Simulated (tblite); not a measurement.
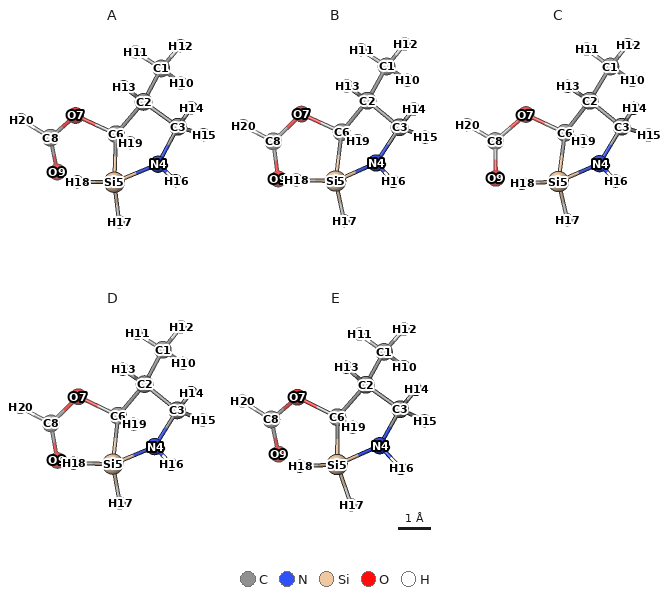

5 geometries from one relaxation of C₅H₁₁NO₂Si, in shuffled order. Style: ball-and-stick. Shown at a tilt.

The calculation used GFN2-xTB geometry optimisation, gas phase in tblite. 

Put them in the order of the run, from the start to the converged end.

Answer. E, A, D, B, C. They are steps 0, 24, 35, 42, 85, at +10.4 kcal/mol, +2.90 kcal/mol, +2.05 kcal/mol, +1.16 kcal/mol relative to the last. The atom that moves furthest after the best rigid fit is O9 (1.08 Å). Largest moves by element: O 1.08 Å, H 0.49 Å, C 0.37 Å, Si 0.29 Å, N 0.24 Å. Some distances before and after: Si5–O9 3.418 → 2.499 Å, O7–C8 1.357 → 1.298 Å, C2–C6 1.558 → 1.523 Å, C3–N4 1.478 → 1.446 Å. Bond angles that change, for instance: Si5–N4–H16 111.6° → 125.3°, N4–Si5–H17 106.5° → 115.4°, N4–Si5–C6 93.9° → 89.3°. Groups turn about C6–O7 by about 40°. The energy falls by 10.4 kcal/mol in 85 geometry steps.

Time and hardware: the GFN2-xTB geometry optimisation behind this (20 atoms in its input) needed 0.59 s on one thread of Arm Neoverse V2, with a peak memory of 0.18 GiB. The host was shared with other jobs.
